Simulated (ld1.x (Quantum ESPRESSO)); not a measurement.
# Promethium: generating and testing an ultrasoft potential

Task: generate the file, and judge it by its errors in other configurations, its logarithmic derivatives, its ghosts and its cutoff.

Method: ld1.x (Quantum ESPRESSO) 7.5, PBE, scalar-relativistic.

## Step 1: Starting point

The settings as typed:

```json
{
 "element": "promethium (Pm, Z = 61)",
 "type": "ultrasoft",
 "frozen core": "[Kr] 4d10",
 "valence charge": "15",
 "reference configuration": "4f5 5s2 5p6 5d1 6s1 6p0",
 "partial waves": "5s (bound): rcut 1.85, rcutus 2.00 bohr; 6s (bound): rcut 1.85, rcutus 2.00 bohr; 5p (bound): rcut 2.25, rcutus 2.75 bohr; 6p (bound, empty): rcut 2.25, rcutus 2.75 bohr; 5d (bound): rcut 2.65, rcutus 3.30 bohr; 5d channel at 3.5 Ry: rcut 2.65, rcutus 3.30 bohr; 4f (bound): rcut 0.70, rcutus 0.95 bohr; 4f channel at 5.25 Ry: rcut 0.70, rcutus 0.95 bohr",
 "local potential": "all-electron potential smoothed inside 2.10 bohr (lloc = -1)",
 "core correction": "not asked for",
 "augmentation charge": "PSQ, radius 0.65 bohr"
}
```

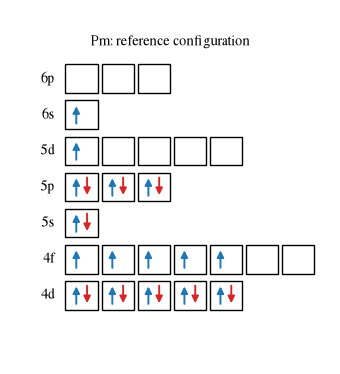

The outer shells as boxes. The arrows follow Hund's rule for the drawing; the calculation itself is spin-unpolarised.

An earlier all-electron run gives the scale for the radii.

All-electron outer shells of the reference configuration (PBE, scalar-relativistic, ld1.x):

```tsv
shell	level (eV)	outermost node (bohr)	outermost maximum (bohr)
4p	-235.69	0.31	0.58
4d	-121.73	0.29	0.60
5s	-40.72	0.70	1.29
5p	-21.60	0.75	1.48
6s	-3.15	1.74	3.82
5d	-1.20	0.86	2.29
4f	-1.10	–	0.64
6p	-1.04	2.12	5.28
```

## Step 2: The generation run

Input file Pm.in:

```
 &input
   title='Pm', zed=61., rel=1, dft='PBE', iswitch=3,
   config='[Xe] 4f5 5d1 6s1 6p0',
   nld=4, rlderiv=3.60, eminld=-5.0, emaxld=5.0, deld=0.02
 /
 &inputp
   pseudotype=3, tm=.true., lloc=-1, rcloc=2.10,
   nlcc=.false.,
   which_augfun='PSQ', rmatch_augfun=0.65,
   file_pseudopw='Pm.UPF', file_wfcaegen='ae.wfc', file_wfcncgen='nc.wfc', file_beta='beta', file_chi='chi', file_wfcusgen='us.wfc'
 /
8
5S  1  0   2.00   0.00  1.85  2.00  0.0
6S  2  0   1.00   0.00  1.85  2.00  0.0
5P  2  1   6.00   0.00  2.25  2.75  0.0
6P  3  1   0.00   0.00  2.25  2.75  0.0
5D  3  2   1.00   0.00  2.65  3.30  0.0
5D  3  2   0.00   3.50  2.65  3.30  0.0
4F  4  3   5.00   0.00  0.70  0.95  0.0
4F  4  3   0.00   5.25  0.70  0.95  0.0
 &test
   configts(1)='4f5 5s2 5p6 5d1 6s1 6p0'
 /
```

Launch:

```
$ ld1.x < Pm.in > Pm.out
```

What the program wrote to Pm.out (without the banner and most projector matrices):

```text
     Program LD1 v.7.5
     --------------------------- All-electron run ----------------------------

     Pm
     scalar relativistic calculation

     atomic number is 61.00
     dft =PBE   lsd =0 sic =0 latt =0  beta=0.20 tr2=1.0E-14
     Exchange-correlation= PBE
                           (   1   4   3   4   0   0   0)
     mesh =1259 r(mesh) = 100.89962 a.u. xmin = -7.00 dx = 0.01250
     1 Ry =  13.60569312 eV, c = 137.03599908

     n l     nl                  e(Ry)          e(Ha)          e(eV)
     1 0     1S 1( 2.00)     -3309.1691     -1654.5846    -45023.5399
     2 0     2S 1( 2.00)      -537.9630      -268.9815     -7319.3592
     2 1     2P 1( 6.00)      -480.3805      -240.1903     -6535.9097
     3 0     3S 1( 2.00)      -117.2566       -58.6283     -1595.3578
     3 1     3P 1( 6.00)       -99.1787       -49.5893     -1349.3949
     4 0     4S 1( 2.00)       -23.2549       -11.6274      -316.3990
     4 1     4P 1( 6.00)       -17.3231        -8.6615      -235.6924
     3 2     3D 1(10.00)       -74.4125       -37.2063     -1012.4341
     5 0     5S 1( 2.00)        -2.9931        -1.4966       -40.7237
     5 1     5P 1( 6.00)        -1.5876        -0.7938       -21.5999
     4 2     4D 1(10.00)        -8.9472        -4.4736      -121.7322
     4 3     4F 1( 5.00)        -0.0812        -0.0406        -1.1049
     5 2     5D 1( 1.00)        -0.0885        -0.0443        -1.2042
     6 0     6S 1( 1.00)        -0.2318        -0.1159        -3.1543
     6 1     6P 1( 0.00)        -0.0768        -0.0384        -1.0450

     final scf error:  3.1E-15 reached in  31 iterations

     Etot =  -20041.002962 Ry,  -10020.501481 Ha, -272671.736179 eV

     Ekin =   21377.128892 Ry,   10688.564446 Ha,  290850.655562 eV
     Encl =  -48735.600098 Ry,  -24367.800049 Ha, -663081.619098 eV
     Eh   =    7774.809655 Ry,    3887.404828 Ha,  105781.674257 eV
     Exc  =    -457.341412 Ry,    -228.670706 Ha,   -6222.446899 eV

     normalization and overlap integrals

     s(1S/1S) =  1.000000  <r> =   0.0232  <r2> =    0.0007  r(max) =   0.0148
     s(2S/2S) =  1.000000  <r> =   0.0990  <r2> =    0.0116  r(max) =   0.0843
     s(2P/2P) =  1.000000  <r> =   0.0871  <r2> =    0.0093  r(max) =   0.0673
     s(3S/3S) =  1.000000  <r> =   0.2605  <r2> =    0.0775  r(max) =   0.2379
     s(3P/3P) =  1.000000  <r> =   0.2588  <r2> =    0.0776  r(max) =   0.2350
     s(4S/4S) =  1.000000  <r> =   0.5928  <r2> =    0.3965  r(max) =   0.5497
     s(4P/4P) =  1.000000  <r> =   0.6277  <r2> =    0.4480  r(max) =   0.5779
     s(3D/3D) =  1.000000  <r> =   0.2362  <r2> =    0.0657  r(max) =   0.1924
     s(5S/5S) =  1.000000  <r> =   1.4429  <r2> =    2.3445  r(max) =   1.2861
     s(5P/5P) =  1.000000  <r> =   1.7022  <r2> =    3.3011  r(max) =   1.4757
     s(4D/4D) =  1.000000  <r> =   0.6880  <r2> =    0.5494  r(max) =   0.6000
     s(4F/4F) =  1.000004  <r> =   1.0875  <r2> =    1.7407  r(max) =   0.6387
     s(5D/5D) =  1.000000  <r> =   3.6986  <r2> =   17.6978  r(max) =   2.2856
     s(6S/6S) =  1.000000  <r> =   4.5397  <r2> =   23.5350  r(max) =   3.8157
     s(6P/6P) =  1.000000  <r> =   6.5752  <r2> =   50.0432  r(max) =   5.2811

     ------------------------ End of All-electron run ------------------------

     --------------------- Generating US pseudopotential ---------------------

      Generating local potential from pseudized AE potential:
      Matching radius rcloc =   2.1000

      Local pseudo, rcloc= 2.094 Estimated cut-off energy=     5.73 Ry
      Wfc-us  5S rcutus= 1.992  Estimated cut-off energy=    13.32 Ry
      Wfc-us  6S rcutus= 1.992  Estimated cut-off energy=    24.91 Ry
      Wfc-us  5P rcutus= 2.757  Estimated cut-off energy=    11.26 Ry
      Wfc-us  6P rcutus= 2.757  Estimated cut-off energy=    20.86 Ry
      Wfc-us  5D rcutus= 3.284  Estimated cut-off energy=    10.51 Ry
      Wfc-us  5D rcutus= 3.284  Estimated cut-off energy=    12.41 Ry
      Wfc-us  4F rcutus= 0.941  Estimated cut-off energy=   175.33 Ry
      Wfc-us  4F rcutus= 0.941  Estimated cut-off energy=   225.08 Ry

     Q pseudized with Bessel functions
     Expected ecutrho=    1289.7299 due to l1=  3   l2=  3

     ------------------- End of pseudopotential generation -------------------

     [... the all-electron block is printed once more ...]


     Computing logarithmic derivative in   3.60707
     Computing logarithmic derivative in   3.60707
     Computing the partial wave expansion
     R is outside the sphere for l=    0 j= 0.00
     R is outside the sphere for l=    0 j= 0.00
     R is outside the sphere for l=    1 j= 0.00
     R is outside the sphere for l=    1 j= 0.00
     R is outside the sphere for l=    2 j= 0.00
     R is outside the sphere for l=    2 j= 0.00
     R is outside the sphere for l=    3 j= 0.00
     R is outside the sphere for l=    3 j= 0.00

     ---------------------- Testing the pseudopotential ----------------------

     Pm
     scalar relativistic calculation

     atomic number is 61.00   valence charge is 15.00
     dft =PBE   lsd =0 sic =0 latt =0  beta=0.20 tr2=1.0E-14
     mesh =1259 r(mesh) = 100.89962 xmin = -7.00 dx = 0.01250

     n l     nl             e AE (Ry)        e PS (Ry)    De AE-PS (Ry)
     4 3     4F   1( 5.00)       -0.08121       -0.08120       -0.00001
     1 0     5S   1( 2.00)       -2.99314       -2.99313       -0.00001
     2 1     5P   1( 6.00)       -1.58756       -1.58756       -0.00001
     3 2     5D   1( 1.00)       -0.08851       -0.08850       -0.00000
     2 0     6S   1( 1.00)       -0.23184       -0.23184       -0.00000
     3 1     6P   1( 0.00)       -0.07681       -0.07681       -0.00000

     eps = 3.3E-15  iter = 14

     Etot =  -20041.002962 Ry,  -10020.501481 Ha, -272671.736179 eV
     Etotps =  -136.089737 Ry,     -68.044869 Ha,   -1851.595204 eV

     Ekin =      93.336910 Ry,      46.668455 Ha,    1269.913352 eV
     Encl =    -304.313292 Ry,    -152.156646 Ha,   -4140.393269 eV
     Ehrt =     124.699654 Ry,      62.349827 Ha,    1696.625220 eV
     Ecxc =     -16.159133 Ry,      -8.079567 Ha,    -219.856206 eV
     Epseu=     -33.653875 Ry,     -16.826938 Ha,    -457.884301 eV

     ---------------------- End of pseudopotential test ----------------------
```

Run time: 1.8 s. Hardware: 1 thread of Neoverse-V1, shared host. (Generation and the later configuration tests together.)

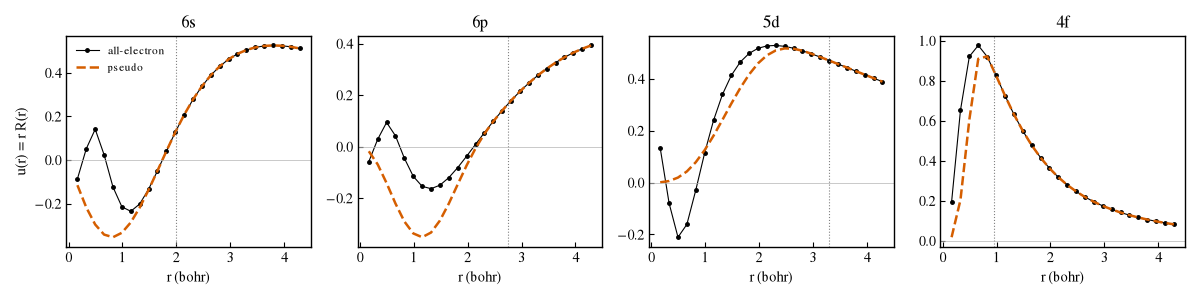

Bound waves of the atom and their pseudo partners (6s, 6p, 5d, 4f), with the matching radii dotted. The curves join 26 sampled radii, too few to resolve the innermost nodes.

## Step 3: Configuration tests

Input file Pm.test.in:

```
 &input
   title='Pm', zed=61., rel=1, dft='PBE', iswitch=2,
   config='[Xe] 4f5 5d1 6s1 6p0'
 /
 &test
   file_pseudo='Pm.UPF', nconf=8,
   configts(1)='4f5 5s2 5p6 5d1 6s1 6p0',
   configts(2)='4f5 5s2 5p6 5d0 6s2 6p0',
   configts(3)='4f5 5s2 5p6 5d0 6s1 6p0',
   configts(4)='4f5 5s2 5p6 5d0 6s0 6p0',
   configts(5)='4f3 5s2 5p6 5d0 6s0 6p0',
   configts(6)='4f5 5s2 5p6 5d1 6s0 6p0',
   configts(7)='4f5 5s2 5p6 5d0 6s1 6p1',
   configts(8)='4f5 5s2 5p6 5d0 6s0 6p2'
 /
```

Launch:

```
$ ld1.x < Pm.test.in > Pm.test.out
```

Pm.test.out, the pseudopotential blocks:

```text
     ---------------------- Testing the pseudopotential ----------------------

     Pm
     scalar relativistic calculation

     atomic number is 61.00   valence charge is 15.00
     dft =PBE   lsd =0 sic =0 latt =0  beta=0.20 tr2=1.0E-14
     mesh =1259 r(mesh) = 100.89962 xmin = -7.00 dx = 0.01250

     n l     nl             e AE (Ry)        e PS (Ry)    De AE-PS (Ry)
     4 3     4F   1( 5.00)       -0.08121       -0.08120       -0.00001
     1 0     5S   1( 2.00)       -2.99314       -2.99313       -0.00001
     2 1     5P   1( 6.00)       -1.58756       -1.58756       -0.00001
     3 2     5D   1( 1.00)       -0.08851       -0.08850       -0.00000
     2 0     6S   1( 1.00)       -0.23184       -0.23184       -0.00000
     3 1     6P   1( 0.00)       -0.07681       -0.07681       -0.00000

     eps = 3.3E-15  iter = 14

     Etot =  -20041.002962 Ry,  -10020.501481 Ha, -272671.736179 eV
     Etotps =  -136.089737 Ry,     -68.044869 Ha,   -1851.595204 eV

     Ekin =      93.336910 Ry,      46.668455 Ha,    1269.913351 eV
     Encl =    -304.313292 Ry,    -152.156646 Ha,   -4140.393269 eV
     Ehrt =     124.699654 Ry,      62.349827 Ha,    1696.625220 eV
     Ecxc =     -16.159133 Ry,      -8.079567 Ha,    -219.856206 eV
     Epseu=     -33.653875 Ry,     -16.826938 Ha,    -457.884301 eV

     ---------------------- End of pseudopotential test ----------------------
```

7 tests gave no usable energy difference (4f5 5s2 5p6 5d0 6s2 6p0; 4f5 5s2 5p6 5d0 6s1 6p0; 4f5 5s2 5p6 5d0 6s0 6p0; 4f3 5s2 5p6 5d0 6s0 6p0; others); the test run stopped with "negative rho".

## Step 4: Logarithmic derivatives

Taken from the files of the generation run. The phase is arctan(r·u′/u) with u = r·R, unwrapped, with energies in Ry. A pole is an energy at which the radial function vanishes at the test radius. The pseudo phase is shifted by a multiple of π to meet the all-electron one at the reference energy. Levels narrower than the energy grid can be missing from the poles. Left out: p, where the overlap operator is not positive , so their phases aren't trusted. The last column is the largest difference on the grid between −1 and +1 Ry.

| channel | radius (bohr) | reference (Ry) | poles AE | poles PS | window around the reference with phases within 0.05 rad (Ry) | largest difference near zero (rad) |
| --- | --- | --- | --- | --- | --- | --- |
| s | 3.61 | -0.23 | -2.98, 1.21 | -2.98, 1.20, 4.56 | below 2.6 | 0.001 |
| d | 3.61 | -0.09 | 0.34, 3.77 | 0.34, 3.77 | below 1.5 | 0.009 |
| f | 3.61 | -0.08 | -0.06, 2.38 | -0.06, 2.38 | the whole range | 0.003 |

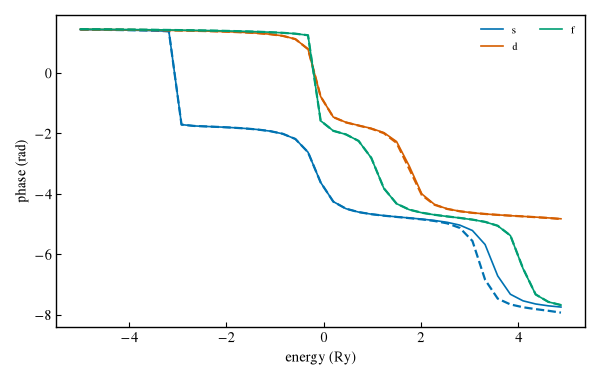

Phases by channel: all-electron solid, pseudo dashed.

## Step 5: Cutoff and ghost test in a Bessel basis

This step uses the generator's waves and projectors in a separate script. Basis: spherical Bessel functions vanishing at 20 bohr, q² up to the cutoff; potential fixed at the reference.

No cutoffs are read. The overlap operator is not positive in p (lowest eigenvalue -0.171), so the test is not defined there. The ghost test is not conclusive.

## Step 6: Outcome

| quantity | value |
| --- | --- |
| cutoffs | not determined |
| bound ghosts | not determined |
| configuration tests | no usable energy difference |
| largest phase difference near zero energy, channels read | 0.009 rad |
| lowest eigenvalue of the overlap (Bessel basis) | -0.171 (p) |
| density cutoff estimated by the generator | 1290 Ry |

In words: The overlap operator is not positive definite in p, so a plane-wave run would break down once the basis is large enough. The test run broke off, so later configurations gave nothing; no test gave an energy difference. No cutoffs are read. Ghosts could not be judged. Near zero energy the phases of the channels with partial waves that could be evaluated agree within 0.009 rad.
